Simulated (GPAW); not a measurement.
# Across a slab of HfN

HfN, cubic, space group Fm3̄m (No. 225), a = 4.549 Å. An unrelaxed 9.1 Å thick slab with its faces normal to [001] was run with PBE in GPAW. The curves are averages over planes parallel to the faces: above, the electron density less that of free spherical atoms; below, what this does to the electrostatic potential. Grey lines mark the atomic planes; the vacuum lies on both sides.

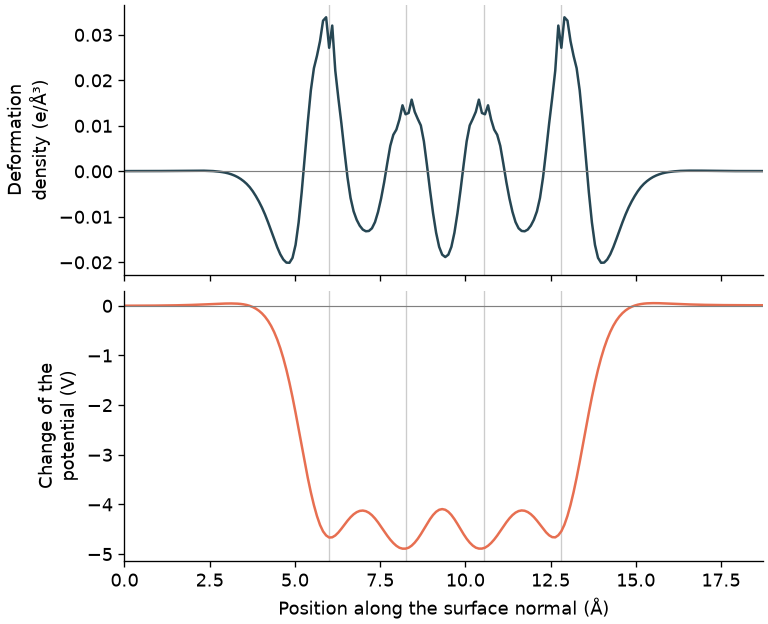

Averaged over the slab the potential changes by −4.26 V. Superposed free atoms alone have a mean inner potential of 30.92 V, so the slab comes to 26.66 V. Free atoms have wide outer clouds; in the solid these are drawn in, which lowers the mean potential.

Unless a measurement is named, the values are calculated.

Run times and hardware (GPAW, PBE, HfN, cutoff 550 eV), all on 4 MPI ranks of Arm Neoverse V2, shared host:

| run | atoms | k-mesh | wall time |
| --- | --- | --- | --- |
| SCF and density | 2 | 7×7×7 | 4.4 s |
| slab of the crystal | – | 4×4×1 | 65 s |
